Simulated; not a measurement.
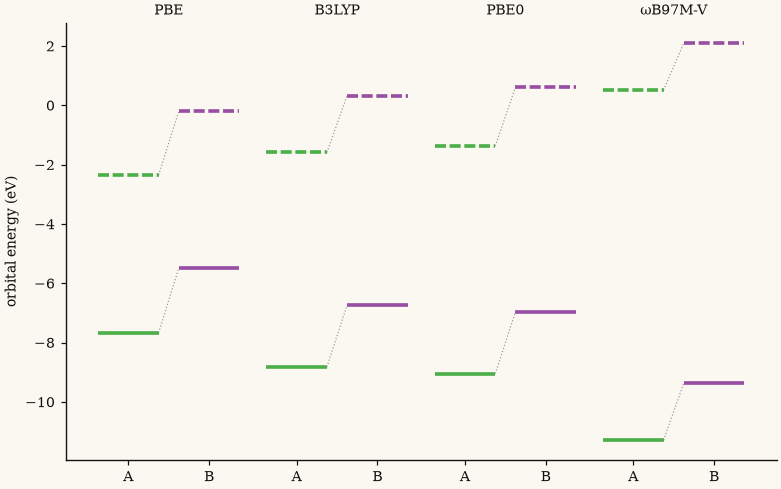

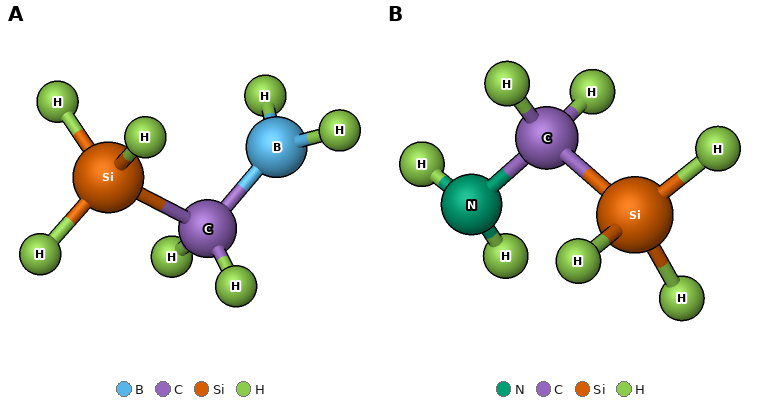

One change: A, CH₇BSi (SMILES BC[SiH3]), becomes B, CH₇NSi (SMILES NC[SiH3]). BH₂ on C is replaced by NH₂. HOMO (solid) and LUMO (dashed) computed in def2-TZVPP at PBE0-D4/def2-TZVP geometries, both minima by their frequencies, gas phase. Empty levels above zero depend strongly on the basis.

**What does the change do to HOMO and LUMO?**

PBE: the HOMO rises by 2.18 eV, the LUMO rises by 2.15 eV, and the separation goes from 5.32 to 5.29 eV. B3LYP: the HOMO rises by 2.09 eV, the LUMO rises by 1.92 eV, and the separation goes from 7.24 to 7.06 eV. PBE0: the HOMO rises by 2.09 eV, the LUMO rises by 1.99 eV, and the separation goes from 7.68 to 7.58 eV. ωB97M-V: the HOMO rises by 1.93 eV, the LUMO rises by 1.58 eV, and the separation goes from 11.81 to 11.46 eV.

**Do the functionals agree on the effect?**

They agree on the direction for both levels; the HOMO shift lies between 1.93 and 2.18 eV and the LUMO shift between 1.58 and 2.15 eV, while the separations themselves differ by up to 6.5 eV between functionals.
